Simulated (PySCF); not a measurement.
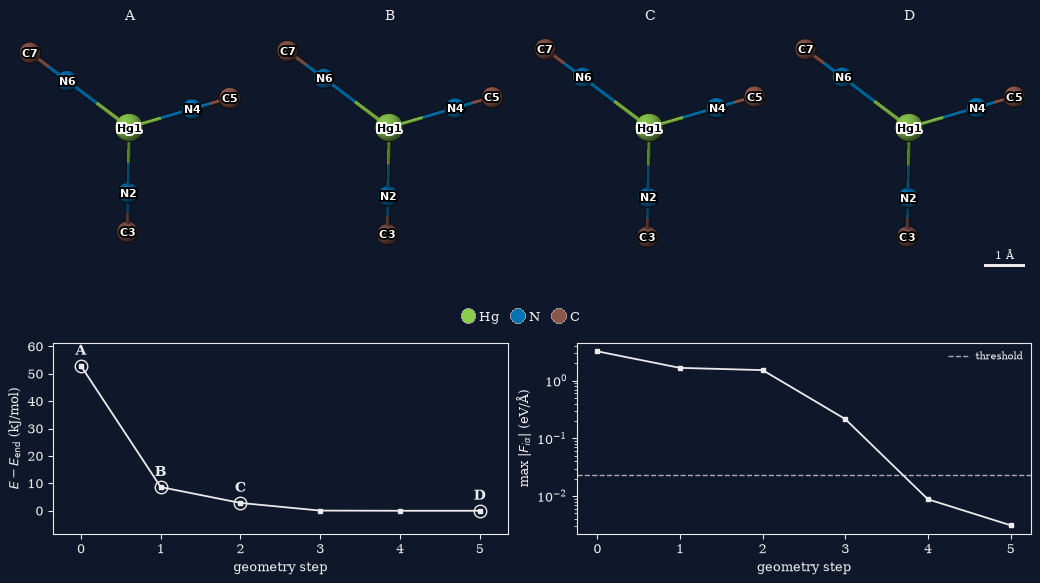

Frames of a relaxation of HgC$_{3}$N$_{3}$ (charge −1), marked on the history of the run. Style: ball-and-stick. Shown at a tilt.

These are results of RKS PBE0, Hg def2-SVP with ECP60, N def2-SVP, C def2-SVP; non-relativistic Hamiltonian with scalar-relativistic core potentials; density fitting in PySCF, not measurements.

The input:
```
mol = gto.M(atom='''
Hg    -0.00000     0.00000    -0.00000
N      1.97163    -0.00002    -0.00000
C      3.15162    -0.00004    -0.00000
N     -0.98579     1.70749     0.00000
C     -1.57578     2.72940     0.00000
N     -0.98583    -1.70747    -0.00000
C     -1.57584    -2.72937    -0.00000''',
    basis={'Hg': 'def2-SVP', 'N': 'def2-SVP', 'C': 'def2-SVP'},
    ecp={'Hg': 'def2-SVP'},
    charge=-1, spin=0)
mf = dft.RKS(mol, xc='PBE0')
mf.grids.atom_grid = (50, 194)  # f atoms: at least (60, 302), unpruned
mf = mf.density_fit()  # Hg def2-universal-JKFIT, N def2-universal-JKFIT, C def2-universal-JKFIT
mf.conv_tol = 1e-08; mf.max_cycle = 55
mf.kernel(dm0)
# quasi-Newton relaxation in Cartesian coordinates to a largest gradient under 0.00045 Eh/bohr, steps kept in the point group
```

Run as
```bash
OMP_NUM_THREADS=2 python run.py
```

What happens along the run?

After 5 geometry steps the energy has fallen by 52.9 kJ/mol. The largest force component goes from 3.2 to 0.0031 eV/Å. The largest moves after the best rigid fit, 0.15 Å, are those of N2, N4 and N6. By element the largest moves are N 0.15 Å, C 0.14 Å. Hg stays in place. Among the contacts that change: Hg1–N2 1.972 → 2.119 Å. From step 0 to 1: N atoms move most (0.10 Å), energy −44.3 kJ/mol. From step 1 to 2: C atoms move most (0.07 Å), energy −5.79 kJ/mol. From step 2 to 5: energy −2.86 kJ/mol.

```tsv
step	E − E(0), kJ/mol	largest force component, eV/Å
0	0.00	3.2311
1	-44.27	1.6691
2	-50.06	1.5255
3	-52.86	0.2159
4	-52.92	0.0088
5	-52.93	0.0031
```

Limits of the set-up: the basis has no diffuse functions, which an anion needs.

Time and hardware: the PySCF run behind this (7 atoms in its input) took 38 s (wall time) on 2 threads of Arm Neoverse V2. The host was shared, so the time is rough.
